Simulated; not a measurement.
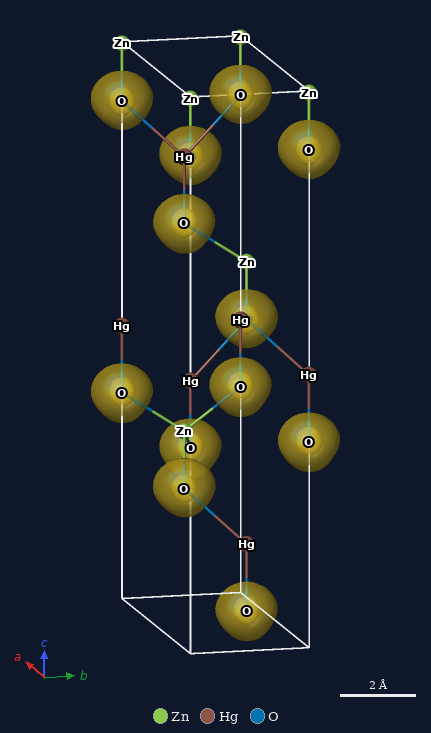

Figure. ZnHgO$_{2}$. Isosurface of the ELF at 0.7 (yellow), seen at an oblique angle. Core shells and regions of very low density are left out. Sticks mark near contacts.

Space group R3m; started from the ordered alloy on zincblende lattice prototype, which need not be the ambient phase; changed on purpose from its base cell (epitaxial xy strain -3.4%); computed pressure about 9 GPa in this cell.

Computed with DFT, PBE, plane waves, PAW.

```yaml
crystal:
  lattice:
    - [3.21617, 0.00000, 0.00000]
    - [-1.60808, 2.78528, 0.00000]
    - [0.00000, 0.00000, 18.24903]
  atoms:
    - { symbol: Zn, position: [0.66667, 0.33333, 0.33033] }
    - { symbol: Zn, position: [0.33333, 0.66667, 0.66366] }
    - { symbol: Zn, position: [0.00000, 0.00000, 0.99699] }
    - { symbol: Hg, position: [0.33333, 0.66667, 0.15610] }
    - { symbol: Hg, position: [0.00000, 0.00000, 0.48944] }
    - { symbol: Hg, position: [0.66667, 0.33333, 0.82277] }
    - { symbol: O, position: [0.33333, 0.66667, 0.03670] }
    - { symbol: O, position: [0.00000, 0.00000, 0.37004] }
    - { symbol: O, position: [0.66667, 0.33333, 0.70337] }
    - { symbol: O, position: [0.66667, 0.33333, 0.22686] }
    - { symbol: O, position: [0.33333, 0.66667, 0.56020] }
    - { symbol: O, position: [0.00000, 0.00000, 0.89353] }
```

> Describe the localisation domains.

The ELF exceeds this value in six regions wrapped around O (the valence shell of each), counted in one cell of 12 atoms. Regions shared between cells count once.

Values along the shortest contacts:
Zn–O (1.89 Å): the ELF peaks at about 0.80 in the valence shell of O, 0.6 Å from its nucleus, and is about 0.30 at the midpoint: no shared electron pair shows on this line. Hg–O (2.18 Å): the ELF peaks at about 0.80 in the valence shell of O, 0.6 Å from its nucleus, and drops to about 0.15 between the two atoms (no shared electron pair shows on this line).

The PBE single point behind this (4 atoms in its input) took 9.7 s of wall time on 4 threads of Arm Neoverse N1, with a peak memory of 0.5 GiB. The command was `dft run input.yaml --threads 4 --pin off --max-ram 3686MiB --backend cpu --events-out ev --progress --plain --runs-dir out`. The host was shared, so the time is rough. The program was a development build.
